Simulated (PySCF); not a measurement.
C4H7NSSi: NMR shielding calculation

System: C4H7NSSi.
Method: GIAO PBE0/pcSseg-1 NMR shielding, non-relativistic, IEF-PCM dichloromethane (PySCF 2.14.0).

The geometry comes from this level: GFN2-xTB. Figures and captions count atoms from 1; the log counts them from 0 in places.

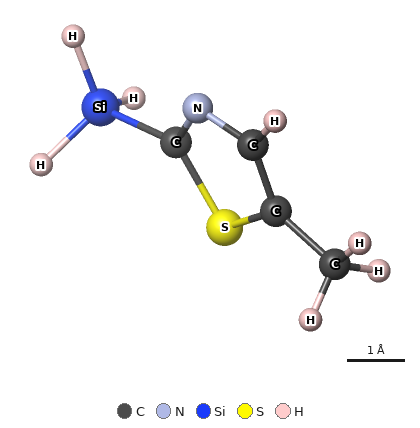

Fig. 1: The structure as given in the input (ball-and-stick view, seen at a tilt). Bond lengths as drawn: C–C 1.36 to 1.48 Å, C–H 1.08 to 1.09 Å, C–N 1.29 to 1.35 Å, C–S 1.73 to 1.76 Å, C–Si 1.88 Å and H–Si 1.46 Å.

### Results in brief

```json
{"quantity": "outcome", "value": "converged"}
{"quantity": "total energy", "value": "−898.502005 hartree"}
{"quantity": "HOMO", "value": "−7.04 eV"}
{"quantity": "LUMO", "value": "−1.06 eV"}
{"quantity": "dipole moment", "value": "2.45 D"}
{"quantity": "isotropic shielding, C", "value": "17.6 to 172.1 ppm"}
{"quantity": "isotropic shielding, N", "value": "−111.6 ppm"}
{"quantity": "isotropic shielding, Si", "value": "425.1 ppm"}
{"quantity": "isotropic shielding, S", "value": "161.3 ppm"}
{"quantity": "isotropic shielding, H", "value": "23.9 to 28.9 ppm"}
{"quantity": "hardware", "value": "1 CPU thread, shared host"}
{"quantity": "wall time", "value": "17 s"}
{"quantity": "peak memory", "value": "0.91 GiB"}
```

### Input file
```
{"job": {"xc": "PBE0", "basis": "pcSseg-1", "solvent": "dichloromethane", "kind": "nmr", "pop": false}, "charge": 0, "multiplicity": 1}
C     -2.688009    -0.098507    -0.542300
C     -1.269267    -0.060092    -0.106901
C     -0.757861    -0.146932     1.153461
N      0.586590    -0.081680     1.248775
C      1.168173     0.054087     0.110573
Si     3.026371     0.177969    -0.130257
S      0.033116     0.114504    -1.236598
H     -3.337569    -0.212324     0.322477
H     -2.857428    -0.932135    -1.223634
H     -2.953632     0.820076    -1.065270
H     -1.340179    -0.260541     2.050754
H      3.310258     1.455396    -0.788798
H      3.637733     0.092152     1.189464
H      3.441025    -0.922444    -1.003913
```

The first line tells a small driver script what to run in PySCF; the rest is the geometry in Å.

Launch command:
```bash
OMP_NUM_THREADS=1 python <driver script> task.json out
```

### Log
```
coarse grid: 13000 points
cycle   1  E = -898.4326624645  dE =  1.038e+00  |g| = 3.248e-01  |ddm| = 3.698e+00
cycle   2  E = -898.4120862141  dE =  2.058e-02  |g| = 4.453e-01  |ddm| = 7.833e-01
cycle   3  E = -898.4580857666  dE = -4.600e-02  |g| = 8.711e-02  |ddm| = 4.986e-01
cycle   4  E = -898.4596762376  dE = -1.590e-03  |g| = 2.653e-02  |ddm| = 8.867e-02
cycle   5  E = -898.4598341926  dE = -1.580e-04  |g| = 5.949e-03  |ddm| = 2.573e-02
cycle   6  E = -898.4598415430  dE = -7.350e-06  |g| = 2.395e-03  |ddm| = 8.450e-03
final grid: 117104 points
cycle   7  E = -898.5019760273  dE = -1.399e-05  |g| = 1.058e-02  |ddm| = 2.816e-02
cycle   8  E = -898.5019437206  dE =  3.231e-05  |g| = 1.530e-02  |ddm| = 2.672e-02
cycle   9  E = -898.5020045029  dE = -6.078e-05  |g| = 1.418e-03  |ddm| = 1.686e-02
cycle  10  E = -898.5020049544  dE = -4.516e-07  |g| = 3.148e-04  |ddm| = 1.444e-03
cycle  11  E = -898.5020049743  dE = -1.993e-08  |g| = 9.470e-05  |ddm| = 3.206e-04
cycle  12  E = -898.5020049763  dE = -1.953e-09  |g| = 2.349e-05  |ddm| = 8.412e-05
cycle  13  E = -898.5020049764  dE = -1.369e-10  |g| = 7.253e-06  |ddm| = 2.975e-05
```

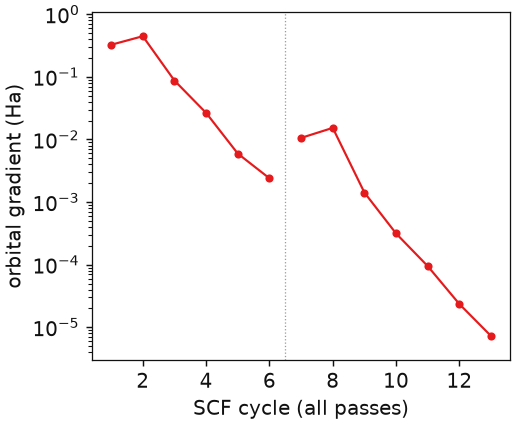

Fig. 2: Convergence of the self-consistent field: orbital gradient against the SCF cycle. The dotted line marks the change from a coarse to the final integration grid. The first 6 cycles use a coarse grid, the final grid takes over at cycle 7, and the field converges after 13 cycles in all.

```
converged SCF energy = -898.5020049764

GIAO shielding tensors (ppm)
atom      isotropic    diamagn.    paramagn.     s11        s22        s33       span
  0 C      172.092     243.493     -71.401    155.521    171.403    189.352     33.832
  1 C       31.168     269.802    -238.634    -47.062     18.320    122.246    169.309
  2 C       42.189     252.139    -209.950    -25.638     52.714     99.491    125.129
  3 N     -111.593     332.287    -443.879   -398.157   -142.283    205.663    603.820
  4 C       17.575     260.800    -243.225    -40.277     -8.517    101.519    141.796
  5 Si     425.108     879.992    -454.884    394.921    422.797    457.606     62.685
  6 S      161.307    1060.095    -898.788   -113.503    256.168    341.255    454.758
  7 H       28.878      27.847       1.031     23.640     27.748     35.245     11.605
  8 H       28.893      27.545       1.348     23.625     27.427     35.627     12.002
  9 H       28.893      27.547       1.346     23.622     27.431     35.625     12.003
 10 H       23.886      32.367      -8.481     20.538     23.423     27.697      7.159
 11 H       27.019      28.397      -1.377     23.414     25.818     31.826      8.412
 12 H       27.152      28.117      -0.964     23.239     26.067     32.151      8.912
 13 H       27.019      28.396      -1.377     23.415     25.815     31.827      8.412
```

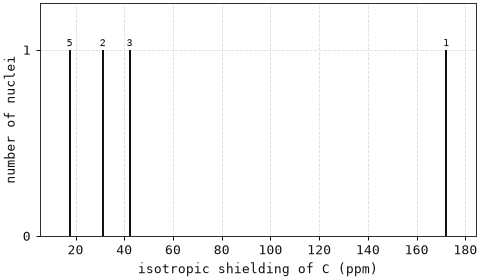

Fig. 3: Isotropic shieldings of the carbon nuclei in this fixed geometry, labelled by atom number; shielding grows to the right, so chemical shift grows to the left. The least shielded is C5 (17.6 ppm), the most shielded C1 (172.1 ppm).

Hardware: one thread of Arm Neoverse V1. The machine was shared with other jobs.
